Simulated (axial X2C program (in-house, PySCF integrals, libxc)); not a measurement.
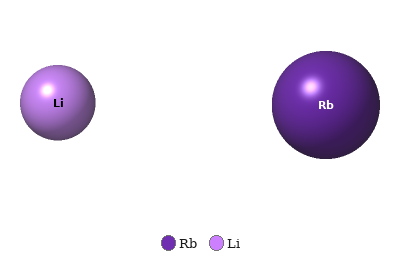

The molecule at the reference distance of 3.950 Å.

## Run report: RbLi⁻, relativistic diatomic calculation

System: RbLi⁻, single determinant with Ω = 1/2.
Method: HF, two-component X2C with atomic mean-field Coulomb and Gaunt terms, Rb dyall-acv3z, Li dyall-av3z (cores contracted) (axial X2C program (in-house, PySCF integrals, libxc)).

Input:
```
{"zs": [37, 3], "q": -1, "bas": ["dyall-acv3z", "dyall-av3z"], "levels": ["PBE0", "HF", "PBE"], "cc": true, "r0": 3.43, "thr": -2.0, "nmax": 90, "npts": 10, "nst": 2, "ntry": 6}
```

The line is the task of a batch: nuclear charges, charge, bases, the levels to run, a first guess of the distance and further settings. This report covers HF with spin-orbit coupling. The log is that of the reference distance 3.95 Å.

Hardware: 1 thread of AMD EPYC (Zen 3), 192 GiB of memory available, shared host.

Launched within a batch (the task file carries these settings):
```bash
python <driver script> task.json out
```

Output:
```
two-component X2C + atomic mean field  HF
basis functions 188  fitting functions 919  grid points 5091
iter        total energy     max residual
   1      -2985.502804422     2.58e-01
   2      -2985.518212027     5.61e-03
   3      -2985.519750281     1.50e-02
   4      -2985.521015109     1.41e-02
   5      -2985.521541309     4.81e-03
   6      -2985.521862891     4.34e-03
   7      -2985.521940261     3.35e-03
   8      -2985.521965696     5.90e-04
   9      -2985.521974303     7.39e-04
  10      -2985.521977619     6.31e-04
  11      -2985.521978843     1.70e-04
  12      -2985.521979313     1.04e-04
  13      -2985.521979539     1.48e-04
  14      -2985.521979635     6.72e-05
  15      -2985.521979668     9.20e-06
  16      -2985.521979679     2.33e-05
  17      -2985.521979685     1.72e-05
  18      -2985.521979692     5.63e-06
  19      -2985.521979700     1.53e-05
  20      -2985.521979706     1.85e-05
  21      -2985.521979709     8.97e-06
  22      -2985.521979709     1.61e-06
converged
one-electron -4172.90656437  Coulomb 1275.31195941  exact exchange -101.58688148  xc functional 0.00000000  nuclear repulsion 14.87054947  atomic mean-field constant -1.21104274
```

The points of the curve:

```csv
R (Å),E (hartree),"dipole (D; origin at the first atom, positive when the second is positive)",highest filled (eV),lowest empty (eV)
3.713,−2985.520089,−5.63,−0.68,1.24
3.832,−2985.521191,−6.20,−0.71,1.24
3.950,−2985.521980,−6.75,−0.75,1.24
4.088,−2985.522571,−7.36,−0.78,1.24
4.226,−2985.522875,−7.94,−0.82,1.24
```

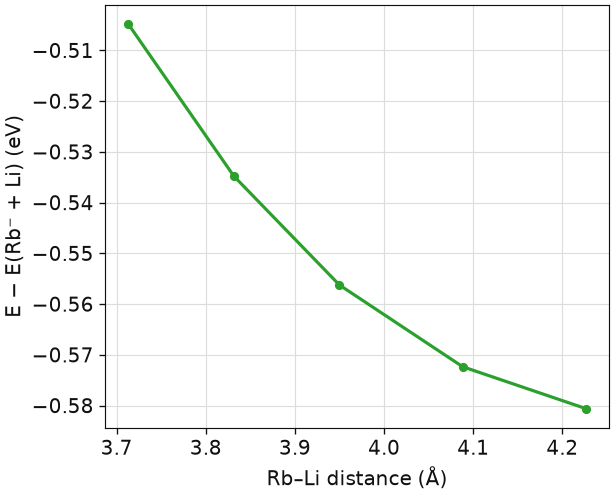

Energy at 5 bond lengths, for one set of occupations held fixed; the line joins the points. The lowest point is at 4.23 Å, the end of the range, so no minimum is bracketed. The lowest point lies 0.58 eV below Rb⁻ + Li.

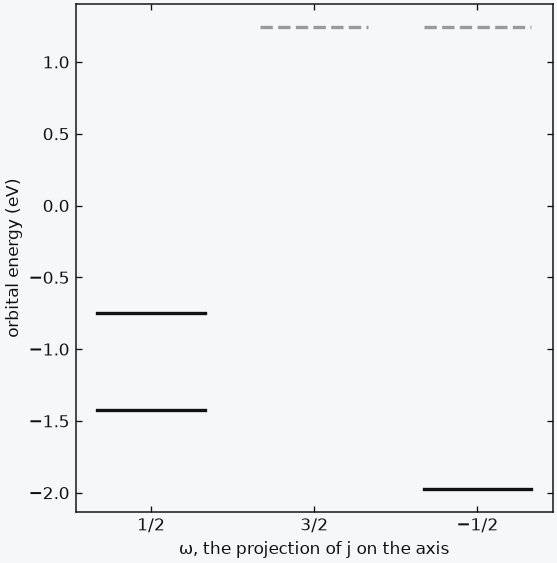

Orbital energies near the frontier at 3.95 Å, filled (solid) and empty (dashed). The highest filled spinor (1/2; 39 % Rb s, 38 % Rb p) lies at −0.75 eV, the lowest empty one (3/2; 99 % Rb p) at 1.24 eV.

Summary:

| quantity | value |
| --- | --- |
| outcome | converged |
| wall time | 7.1 s |
| peak memory | 0.68 GiB |

Notes:

Hartree–Fock lacks correlation, so it usually binds too weakly. Limits: 5 of the 10 points asked for were kept.
